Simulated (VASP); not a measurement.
# Match the bands to the compounds

MoS₂ and WS₂ in single layers of one structure, both from an r²SCAN calculation by VASP. They differ in one element alone, Mo and W, which stand in one column of the periodic table. Each panel has its zero at its own valence-band top.

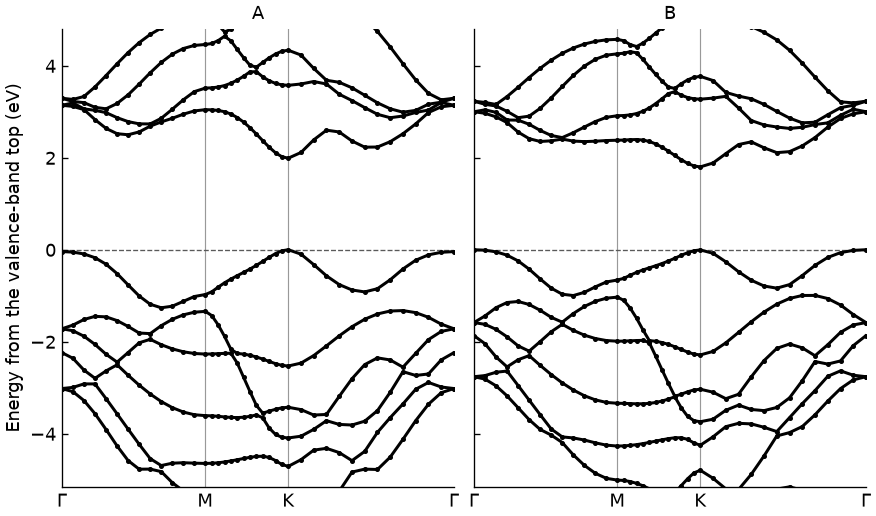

**Which panel shows which compound? The gap rises down the column in these runs.**

A is WS₂ and B is MoS₂.

| compound | a (Å) | gap on the path (eV) | kind | valence top | conduction bottom |
| --- | --- | --- | --- | --- | --- |
| MoS₂ | 3.17 | 1.80 | nearly direct | Γ | K |
| WS₂ | 3.17 | 1.99 | direct | K | K |

MoS₂ is nearly direct and WS₂ is direct. Spin–orbit coupling is left out, which matters most for the heaviest of them.

What the underlying runs cost (VASP, SCF and bands, r2SCAN+rVV10, 3 atoms, k-mesh 12×12×1, cutoff 350 eV), on shared hosts:

| formula | hardware | wall time |
| --- | --- | --- |
| MoS2 | 4 MPI ranks of AMD EPYC 7R43 (Zen 3) | 66 s |
| WS2 | 4 MPI ranks of Intel Xeon Platinum 8488C (Sapphire Rapids) | 64 s |
